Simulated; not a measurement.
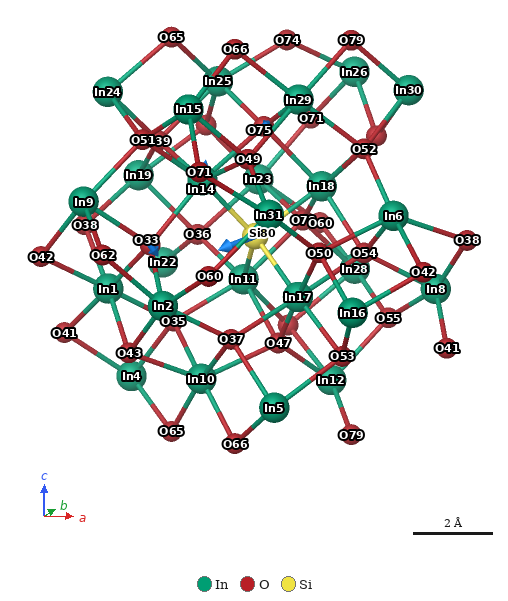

This is a relaxation of a defect cell of composition In32O47Si (cell charge +1). The starting structure is drawn; blue arrows show the displacements, at their true length.

The picture is a ball-and-stick view of the atoms within 5.8 Å of the atom that moves most (axes of the cell of the calculation (origin shifted)), seen slightly off an axis.

Computed with DFT, PBEsol, PAW, plane waves. (plane-wave cutoff 420 eV; k-point mesh 1 × 1 × 1; mesh shifted by (0.25, 0.25, 0.25); collinear spin; atoms relaxed in a fixed cell; force threshold 0.03 eV/Å; at most 80 steps)

### Describe the change and its energy.

The energy falls by 6.114 eV per cell of the calculation in 14 geometry steps. The largest force component goes from 4.8 to 0.02 eV/Å. The Si atom moves most: 1.10 Å along [−2 −2 −1]. Largest moves by element: Si 1.10 Å, In 0.54 Å, O 0.38 Å. The cell doesn't change. Near-neighbour distances that change, for instance: O–Si 2.976 → 1.693 Å, In–Si 2.199 → 3.413 Å, In–Si 4.036 → 3.234 Å, In–Si 3.987 → 3.197 Å. New bonds form, among them: O–Si (2.98 → 1.69 Å). Bonds break, among them: In–Si (2.20 → 3.41 Å). Bond angles that change, for instance: O–In–Si 166.3° → 116.4°, O–In–Si 99.3° → 72.1°, O–In–Si 79.2° → 106.2°. The run took 16 s on 1 × NVIDIA GB200 with 8 threads of Arm Neoverse-V2, peak memory 2.1 GiB.

Limits of the set-up: the cell is charged, on a uniform background, and energies carry no finite-size correction.
